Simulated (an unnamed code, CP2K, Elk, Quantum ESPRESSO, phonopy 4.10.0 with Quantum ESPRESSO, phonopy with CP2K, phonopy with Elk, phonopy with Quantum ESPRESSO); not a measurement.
**AlIn (Fm-3m): zone-centre modes from displaced atoms**

Wanted: relaxed cell and Γ modes of AlIn (Fm-3m), from more than one program.

Method: DFT LDA, scalar-relativistic, plane waves, PseudoDojo norm-conserving pseudopotentials (first level), in Quantum ESPRESSO 7.5.

The structure was built from a prototype and need not be the compound's stable phase.

**1. Starting point**

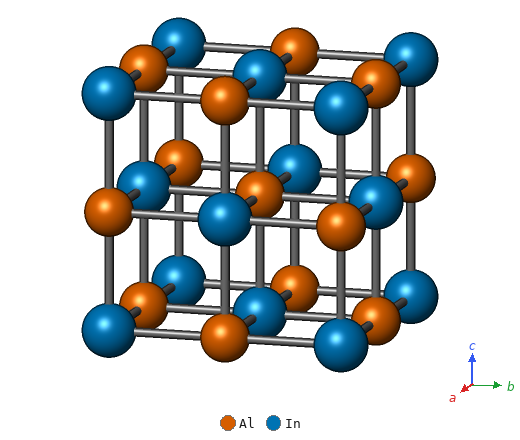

The cell as given, slightly off an axis (aluminium orange, indium blue). This picture shows the conventional cell, with its axes. Some periodic images of atoms are drawn too.

Structure file:

```cif
data_structure
_symmetry_space_group_name_H-M 'P 1'
_symmetry_Int_Tables_number 1
_cell_length_a 3.6640
_cell_length_b 3.6640
_cell_length_c 3.6640
_cell_angle_alpha 60.000
_cell_angle_beta 60.000
_cell_angle_gamma 60.000
_cell_volume 34.78
loop_
_atom_site_label
_atom_site_type_symbol
_atom_site_fract_x
_atom_site_fract_y
_atom_site_fract_z
_atom_site_occupancy
Al1 Al 0.50000 0.50000 0.50000 1
In2 In 0.00000 0.00000 0.00000 1
```

**2. A probe with smearing**

A cheap run with smearing and empty bands tells whether the crystal has a gap, which sets the smearing width and the k meshes later on.

This step: DFT LDA, scalar-relativistic, plane waves, PAW; PAW set soft_1 (unnamed code).

Input file input.yaml:

```yaml
crystal:
  lattice:
    - [0.0, 2.59081, 2.59081]
    - [2.59081, 0.0, 2.59081]
    - [2.59081, 2.59081, 0.0]
  atoms:
    - { symbol: Al, position: [0.5, 0.5, 0.5] }
    - { symbol: In, position: [0.0, 0.0, 0.0] }
kpoints:
  mp_grid: { grid: [6, 6, 6] }
hamiltonian:
  xc: lda
  pseudopotentials: { kind: paw, paw: { folder: soft_1 }, xc_functional: pbe }
scf:
  occupations: { method: gaussian, width: 0.1 }
output:
  forces: true
  stress: true
  eigenvalues: true
```

Launch:

```bash
$ dft run input.yaml --threads 2 --pin off --max-ram 5120MiB --backend cpu --events-out ev --progress --plain --runs-dir out
```

Numbers of over 12 decimals in the logs are rounded to 6 here.

Output:

```text
Engine: dft, x86_64-unknown-linux-gnu
Pseudopotentials: kind: paw
Pseudopotential: Al, paw, valence charge 3, recommended cutoff 420 eV (normal), soft_1/Al.paw
Pseudopotential: In, paw, valence charge 13, recommended cutoff 420 eV (normal), soft_1/In.paw
Functional definition: SPW92
  exchange = slater_x
  correlation = pw_c
Crystal: 2 atoms, lattice volume = 34.781 Å³
Basis set: ecut = 420 eV, 645 PW (Γ)
Bands: 12, of which v1, the nominal top of the filled ones, is band 8 counted from 1 (7 counted from 0)
Symmetry: 48 space group operations
Space group: Fm-3m (ITA 225), of the structure as read, at distance tolerance 3.3e-5 Å
k-points: 16 of 216
Non-local potential: Al, projectors of the file, l = 0: 2, l = 1: 2, l = 2: 1
Non-local potential: In, projectors of the file, l = 0: 2, l = 1: 2, l = 2: 2, l = 3: 1
PAW form: soft (Blöchl's): semilocal exchange-correlation on the pseudo side does not see the compensation charge
[...]
E_ewald      = -1252.078209
  E_core_change = 0.340251  (= ΣΔE_core)
  E_smearing   = -0.002757  (= −TS)
  E_closure    = 0.000000  (closes the sum)
  Σ components = -5968.945955   (vs F -5968.945955, Δ=0.00e0)
--- Forces (eV/Å), atoms counted from 1 ---
  atom   1  Al     0.00000000    -0.00000000     0.00000000
  atom   2  In     0.00000000     0.00000000     0.00000000
  max |Σ_I F_I| component: 9.86e-31 eV/Å
--- Stress (GPa, compression-positive) ---
       24.640640      -0.000000      -0.000000
        0.000000      24.640640      -0.000000
        0.000000       0.000000      24.640640
  P = ⅓ Tr σ = 24.6406 GPa (246.406 kbar)
--- Band table (eV; the first three rows and the last of 16) ---
  k-point 0: bands = [... 4 lower, -3.0709, 0.1278, 14.8351, 14.8351, 14.8351, 18.9561, 18.9561, 18.9561]
  k-point 1: bands = [... 4 lower, -3.0361, 0.6190, 11.9636, 14.6595, 14.6595, 18.0364, 19.0778, 19.0778]
  k-point 2: bands = [... 4 lower, -2.9540, 2.1107, 7.9622, 14.5870, 14.5870, 16.9671, 16.9671, 17.3246]
  k-point 15: bands = [... 4 lower, -2.8459, 6.2701, 7.1865, 8.4183, 9.0464, 15.8884, 17.4125, 21.1045]
[key lines of the parts left out:]
SCF converged after 7 iterations
Free energy (F): -5968.945955 eV
Fermi energy:    11.583274 eV
```

Wall time 0.31 s (2 threads of Intel Xeon 6975P-C (Granite Rapids), shared host); peak memory 0.32 GiB.

Numbers from this step:

* pressure: 24.64 GPa
* volume per atom: 17.39 Å³
* gap on the k-mesh: 0 eV

No gap opens on this mesh, so smearing is kept; the start stands at 25 GPa.

**3. Relaxing the cell, Quantum ESPRESSO LDA**

A level has its own equilibrium cell, which is sought here; levels that aren't relaxed below take the first one's cell. Plane waves with PseudoDojo NC potentials: the basis doesn't move with the atoms and converges with the cutoff.

This step: DFT LDA, scalar-relativistic, plane waves, PseudoDojo norm-conserving pseudopotentials (Quantum ESPRESSO 7.5).

Input file relax.py:

```python
import os
import numpy as np
from ase.io import read, write
from ase.calculators.espresso import Espresso, EspressoProfile
from ase.constraints import FixSymmetry
from ase.optimize import BFGS
from ase.filters import FrechetCellFilter

def calculator(label):
    return Espresso(profile=EspressoProfile(command='mpirun -n 2 pw.x -nk 2', pseudo_dir=os.path.abspath('pseudo')), directory=label,
                    pseudopotentials={'Al': 'Al.upf', 'In': 'In.upf'}, kpts=(14, 14, 14),
                    input_data=dict(ecutwfc=73.0, ecutrho=292.0, occupations='smearing', smearing='fd', degauss=0.00735, conv_thr=1e-10,
                                    mixing_beta=0.7, electron_maxstep=200, tprnfor=True, tstress=True))

atoms = read('POSCAR')
atoms.set_constraint(FixSymmetry(atoms, symprec=1e-3))
atoms.calc = calculator('relax')
opt = BFGS(FrechetCellFilter(atoms), trajectory='relax.traj')
if not opt.run(fmax=0.002, steps=80):
    raise RuntimeError('relaxation not converged')
print('cell', atoms.cell.cellpar().round(4), 'volume per atom', round(atoms.get_volume() / len(atoms), 4))
```

Input file POSCAR:

```
Al In
 1.0000000000000000
     0.0000000000000000    2.5908099999999998    2.5908099999999998
     2.5908099999999998    0.0000000000000000    2.5908099999999998
     2.5908099999999998    2.5908099999999998    0.0000000000000000
 Al  In 
   1   1
Direct
  0.5000000000000000  0.5000000000000000  0.5000000000000000
  0.0000000000000000  0.0000000000000000 -0.0000000000000000
```

Launch:

```bash
$ python relax.py
```

Output:

```text
[clock times left out]
Step          Energy          fmax
BFGS:    0    -1865.916489        2.680065
BFGS:    1    -1866.179562        1.915171
BFGS:    2    -1866.502727        0.422642
BFGS:    3    -1866.523510        0.091966
BFGS:    4    -1866.524642        0.006376
BFGS:    5    -1866.524649        0.000165
cell [ 3.9878  3.9878  3.9878 60.     60.     60.    ] volume per atom 22.4216
```

Step by step:

```
step  energy less that of the first step (eV)  volume (Å³)
   1                                   0.0000        34.78
   2                                  -0.2631        36.84
   3                                  -0.5862        42.53
   4                                  -0.6070        44.30
   5                                  -0.6082        44.81
   6                                  -0.6082        44.84
```

```
conventional cell, symmetrised  before  after   change
                         a (Å)   5.182  5.640   +8.8 %
                         b (Å)   5.182  5.640   +8.8 %
                         c (Å)   5.182  5.640   +8.8 %
              volume (Å³/atom)   17.39  22.42  +28.9 %
```

The relaxed structure:

```xyz
2
Lattice="0.0000 2.8198 2.8198 2.8198 0.0000 2.8198 2.8198 2.8198 0.0000" Properties=species:S:1:pos:R:3 pbc="T T T"
Al    2.8198    2.8198    2.8198
In    0.0000    0.0000    0.0000
```

Numbers from this step:

```yaml
volume_per_atom: 22.42 Å³
```

The cutoff is raised for this step, since the stress converges more slowly than the forces and a low one would shrink the cell.

**4. Forces on displaced atoms, Quantum ESPRESSO LDA (own cell)**

At the zone centre all cells move alike, so single atoms of the unit cell are moved, by 0.02 Å along the few directions that symmetry leaves unlike.

Input file forces.py:

```python
import os
import numpy as np
from ase.io import read, write
from ase.calculators.espresso import Espresso, EspressoProfile
from glob import glob

def calculator(label):
    return Espresso(profile=EspressoProfile(command='mpirun -n 2 pw.x -nk 2', pseudo_dir=os.path.abspath('pseudo')), directory=label,
                    pseudopotentials={'Al': 'Al.upf', 'In': 'In.upf'}, kpts=(14, 14, 14),
                    input_data=dict(ecutwfc=62.0, ecutrho=248.0, occupations='smearing', smearing='fd', degauss=0.00735, conv_thr=1e-10,
                                    mixing_beta=0.7, electron_maxstep=200, tprnfor=True, tstress=False))

forces = []
for name in sorted(glob('POSCAR-*')):
    atoms = read(name, format='vasp')
    atoms.calc = calculator(name.replace('POSCAR', 'disp'))
    forces.append(atoms.get_forces())
    print(name, 'energy', round(atoms.get_potential_energy(), 6), 'eV  largest force', round(float(abs(forces[-1]).max()), 5), 'eV/A', flush=True)
np.save('forces.npy', np.array(forces))
```

Input file POSCAR:

```
Al In
 1.0000000000000000
     0.0000000000000000    2.8198246000000009    2.8198246000000013
     2.8198246000000005    0.0000000000000000    2.8198246000000009
     2.8198246000000005    2.8198246000000005    0.0000000000000000
 Al  In 
   1   1
Direct
  0.5000000000000000  0.5000000000000001  0.4999999999999999
  0.0000000000000000 -0.0000000000000000  0.0000000000000000
```

Input file displace.py:

```python
import phonopy
from phonopy.interface.calculator import read_crystal_structure, write_supercells_with_displacements

cell, info = read_crystal_structure('POSCAR', interface_mode='vasp')
ph = phonopy.Phonopy(cell, supercell_matrix=[1, 1, 1], primitive_matrix='P')
ph.generate_displacements(distance=0.02)
write_supercells_with_displacements('vasp', ph.supercell, ph.supercells_with_displacements)
ph.save('phonopy_disp.yaml')
print(len(ph.supercells_with_displacements), 'displaced supercells of', len(ph.supercell), 'atoms')
```

Launch:

```bash
$ python displace.py
$ python forces.py
```

Output:

```text
POSCAR-001 energy -1866.514324 eV  largest force 0.05058 eV/A
POSCAR-002 energy -1866.514324 eV  largest force 0.05058 eV/A
```

The largest force component is 0.051 eV/Å.

**5. Force constants by phonopy, Quantum ESPRESSO LDA (own cell)**

Forces over shifts give the constants, symmetry fills in the rest, and the drift of the forces is removed so that the acoustic modes vanish at Γ.

Input file phonons.py:

```python
import numpy as np
import phonopy

ph = phonopy.load('phonopy_disp.yaml', produce_fc=False, is_nac=False)
f = np.load('forces.npy')
ph.forces = f - f.mean(axis=1, keepdims=True)
ph.produce_force_constants()
ph.symmetrize_force_constants()
ph.run_qpoints([[0, 0, 0]])
print('THz', np.round(ph.qpoints.frequencies[0], 3))
ph.set_irreps([0, 0, 0], degeneracy_tolerance=0.05)
ph.show_irreps()
```

Launch:

```bash
$ python phonons.py
```

Output:

```text
THz [-0.     0.     0.     6.325  6.325  6.325]

-------------------------------
  Irreducible representations
-------------------------------
q-point: [0. 0. 0.]
Point group: m-3m
Point group at q-point: m-3m

Original rotation matrices:

     1         2         3         4         5         6
 --------  --------  --------  --------  --------  --------
  1  0  0  -1  0  0   1  1  1  -1 -1 -1   0  1  0   0 -1  0
  0  1  0   0 -1  0   0  0 -1   0  0  1   1  0  0  -1  0  0
  0  0  1   0  0 -1  -1  0  0   1  0  0  -1 -1 -1   1  1  1

     7         8         9        10        11        12
 --------  --------  --------  --------  --------  --------
  0  0 -1   0  0  1  -1 -1 -1   1  1  1   0 -1  0   0  1  0
  1  1  1  -1 -1 -1   0  0  1   0  0 -1  -1  0  0   1  0  0
  0 -1  0   0  1  0   0  1  0   0 -1  0   0  0 -1   0  0  1

    13        14        15        16        17        18
 --------  --------  --------  --------  --------  --------
  0  0  1   0  0 -1  -1  0  0   1  0  0   0  0  1   0  0 -1
 -1 -1 -1   1  1  1   0 -1  0   0  1  0   1  0  0  -1  0  0
  1  0  0  -1  0  0   1  1  1  -1 -1 -1   0  1  0   0 -1  0

    19        20        21        22        23        24
 --------  --------  --------  --------  --------  --------
 -1  0  0   1  0  0  -1 -1 -1   1  1  1   0 -1  0   0  1  0
  1  1  1  -1 -1 -1   0  1  0   0 -1  0   0  0 -1   0  0  1
  0  0 -1   0  0  1   1  0  0  -1  0  0   1  1  1  -1 -1 -1

    25        26        27        28        29        30
 --------  --------  --------  --------  --------  --------
  0  1  0   0 -1  0   0  0 -1   0  0  1   1  0  0  -1  0  0
 -1 -1 -1   1  1  1   0 -1  0   0  1  0   0  0  1   0  0 -1
  0  0  1   0  0 -1  -1  0  0   1  0  0  -1 -1 -1   1  1  1

    31        32        33        34        35        36
 --------  --------  --------  --------  --------  --------
  1  1  1  -1 -1 -1   0  1  0   0 -1  0   0  0 -1   0  0  1
[...]
37        38        39        40        41        42
 --------  --------  --------  --------  --------  --------
[...]
43        44        45        46        47        48
 --------  --------  --------  --------  --------  --------
[...]
Transformation matrix:

 0.000  0.500  0.500
 0.500 -0.000  0.500
 0.500  0.500  0.000

Rotation matrices after transformation matrix:

     E         i        C4        S4       C4^2       sgh
 --------  --------  --------  --------  --------  --------
[...]
C4        S4       C4^2       sgh       C2        sgd
 --------  --------  --------  --------  --------  --------
[...]
C4^2       sgh       C2        sgd       C3        S6
 --------  --------  --------  --------  --------  --------
[...]
C2        sgd       C3        S6        C4        S4
 --------  --------  --------  --------  --------  --------
[...]
C3        S6        C2        sgd       C3        S6
 --------  --------  --------  --------  --------  --------
[...]
C4        S4        C3        S6        C4        S4
 --------  --------  --------  --------  --------  --------
[...]
0  1  0   0 -1  0   0  0  1   0  0 -1   0  0  1   0  0 -1
  1  0  0  -1  0  0   1  0  0  -1  0  0   0 -1  0   0  1  0

    C3        S6        C2        sgd       C3        S6
 --------  --------  --------  --------  --------  --------
  0 -1  0   0  1  0  -1  0  0   1  0  0   0 -1  0   0  1  0
  0  0  1   0  0 -1   0  0  1   0  0 -1   0  0 -1   0  0  1
 -1  0  0   1  0  0   0  1  0   0 -1  0   1  0  0  -1  0  0

    C2        sgd       C3        S6        C4        S4
 --------  --------  --------  --------  --------  --------
 -1  0  0   1  0  0   0  1  0   0 -1  0   1  0  0  -1  0  0
  0  0 -1   0  0  1   0  0 -1   0  0  1   0  0 -1   0  0  1
  0 -1  0   0  1  0  -1  0  0   1  0  0   0  1  0   0 -1  0

Character table:

  1 (   0.000): T1u
    ( 3,   0.0) ( 3, 180.0) ( 1,   0.0) ( 1, 180.0) ( 1, 180.0) ( 1,   0.0)
    ( 1,   0.0) ( 1, 180.0) ( 1, 180.0) ( 1,   0.0) ( 1, 180.0) ( 1,   0.0)
    ( 1, 180.0) ( 1,   0.0) ( 1, 180.0) ( 1,   0.0) ( 0,   0.0) ( 0,   0.0)
    ( 1, 180.0) ( 1,   0.0) ( 0,   0.0) ( 0,   0.0) ( 1,   0.0) ( 1, 180.0)
    ( 0,   0.0) ( 0,   0.0) ( 1, 180.0) ( 1,   0.0) ( 0,   0.0) ( 0,   0.0)
    ( 1,   0.0) ( 1, 180.0) ( 0,   0.0) ( 0,   0.0) ( 1,   0.0) ( 1, 180.0)
    ( 0,   0.0) ( 0,   0.0) ( 1, 180.0) ( 1,   0.0) ( 0,   0.0) ( 0,   0.0)
    ( 1, 180.0) ( 1,   0.0) ( 0,   0.0) ( 0,   0.0) ( 1,   0.0) ( 1, 180.0)

  4 (   6.325): T1u
    ( 3,   0.0) ( 3, 180.0) ( 1,   0.0) ( 1, 180.0) ( 1, 180.0) ( 1,   0.0)
    ( 1,   0.0) ( 1, 180.0) ( 1, 180.0) ( 1,   0.0) ( 1, 180.0) ( 1,   0.0)
    ( 1, 180.0) ( 1,   0.0) ( 1, 180.0) ( 1,   0.0) ( 0,   0.0) ( 0,   0.0)
    ( 1, 180.0) ( 1,   0.0) ( 0,   0.0) ( 0,   0.0) ( 1,   0.0) ( 1, 180.0)
    ( 0,   0.0) ( 0,   0.0) ( 1, 180.0) ( 1,   0.0) ( 0,   0.0) ( 0,   0.0)
    ( 1,   0.0) ( 1, 180.0) ( 0,   0.0) ( 0,   0.0) ( 1,   0.0) ( 1, 180.0)
    ( 0,   0.0) ( 0,   0.0) ( 1, 180.0) ( 1,   0.0) ( 0,   0.0) ( 0,   0.0)
    ( 1, 180.0) ( 1,   0.0) ( 0,   0.0) ( 0,   0.0) ( 1,   0.0) ( 1, 180.0)
```

Numbers from this step:

* highest optical zone-centre mode (no LO-TO term): 211.0 cm⁻¹
* lowest optical zone-centre mode: 211.0 cm⁻¹

No LO-TO term; unit eigenvectors of the mass-weighted matrix. The modes at Γ (shares of kinetic energy by element, %):

```
mode  frequency (cm⁻¹)  symmetry  Al %  In %
   1               0.0       T1u    19    81
   2               0.0       T1u    19    81
   3               0.0       T1u    19    81
   4             211.0       T1u    81    19
   5             211.0       T1u    81    19
   6             211.0       T1u    81    19
```

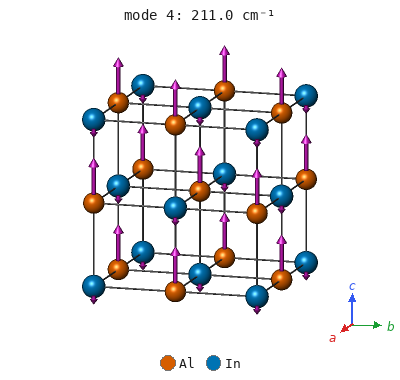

Displacement patterns of mode 4 at Γ; arrows are exaggerated. Some periodic images of atoms are drawn too.

The lowest optical mode at Γ lies at 211 cm⁻¹.

**6. The level's own cell, CP2K LDA DZVP-MOLOPT-SR-GTH**

A level has its own equilibrium cell, which is sought here; levels that aren't relaxed below take the first one's cell. Gaussian orbitals (DZVP-MOLOPT-SR-GTH) carry the states and a plane-wave grid the density; both limit the forces.

This step: DFT LDA, Gaussian and plane waves, DZVP-MOLOPT-SR-GTH basis, GTH pseudopotentials (CP2K 2026.2).

Input file relax.py:

```python
import os
import numpy as np
from ase.io import read, write
from ase.units import Rydberg
from ase.calculators.cp2k import CP2K
from ase.constraints import FixSymmetry
from ase.optimize import BFGS
from ase.filters import FrechetCellFilter

INP = '''&FORCE_EVAL
 &DFT
  &XC
   &XC_FUNCTIONAL PADE
   &END
  &END
  &MGRID
   REL_CUTOFF 60
  &END
  &QS
   EPS_DEFAULT 1E-12
  &END
  &KPOINTS
   SCHEME MONKHORST-PACK 14 14 14
   GAMMA_CENTERED T
  &END
  &SCF
   EPS_SCF 2E-8
   SCF_GUESS ATOMIC
   ADDED_MOS 8
   &DIAGONALIZATION
   &END
   &MIXING
    METHOD BROYDEN_MIXING
    ALPHA 0.2
    NBUFFER 10
   &END
   &SMEAR
    METHOD FERMI_DIRAC
    ELECTRONIC_TEMPERATURE 1160
   &END
  &END
 &END
&END'''

def calculator(label):
    return CP2K(command='mpirun -n 2 cp2k.psmp -s', label=label, xc=None, basis_set='DZVP-MOLOPT-SR-GTH', basis_set_file='BASIS_MOLOPT',
                potential_file='GTH_POTENTIALS', pseudo_potential='GTH-PADE', cutoff=800 * Rydberg, max_scf=200,
                stress_tensor=True, print_level='MEDIUM', inp=INP)

atoms = read('POSCAR')
atoms.set_constraint(FixSymmetry(atoms, symprec=1e-3))
atoms.calc = calculator('relax')
opt = BFGS(FrechetCellFilter(atoms), trajectory='relax.traj')
if not opt.run(fmax=0.002, steps=80):
    raise RuntimeError('relaxation not converged')
print('cell', atoms.cell.cellpar().round(4), 'volume per atom', round(atoms.get_volume() / len(atoms), 4))
```

POSCAR is that of step 4.

Launch:

```bash
$ python relax.py
```

Output:

```text
[clock times left out]
Step          Energy          fmax
BFGS:    0    -1590.640833        0.057901
BFGS:    1    -1590.640965        0.048567
BFGS:    2    -1590.641281        0.000517
cell [ 3.9981  3.9981  3.9981 60.     60.     60.    ] volume per atom 22.5948
```

Step by step:

```
step  energy less that of the first step (eV)  volume (Å³)
   1                                   0.0000        44.84
   2                                  -0.0001        44.90
   3                                  -0.0004        45.19
```

```
conventional cell, symmetrised  before  after  change
                         a (Å)   5.640  5.654  +0.3 %
                         b (Å)   5.640  5.654  +0.3 %
                         c (Å)   5.640  5.654  +0.3 %
              volume (Å³/atom)   22.42  22.59  +0.8 %
```

The relaxed structure:

```
Al In
1.0
     0.00000    2.82707    2.82707
     2.82707    0.00000    2.82707
     2.82707    2.82707    0.00000
Al In
1 1
Direct
  0.50000 0.50000 0.50000
  0.00000 0.00000 0.00000
```

Worked out from the results:

* volume per atom: 22.59 Å³

Its volume is 0.8 % above that of the first level.

(Continued in part 2 of 2.)

[Host names and launcher messages were left out of these logs when they were recorded.]

[Logs are printed without paths, hosts, clocks, repeated set-up lines and the standing remarks that a program may print on its own settings, such as how far it seeks lower states.]

[Hosts, paths, dates, database ids (printed as entryN), source tags and the programs' standing remarks are cut or masked in the printed files.]
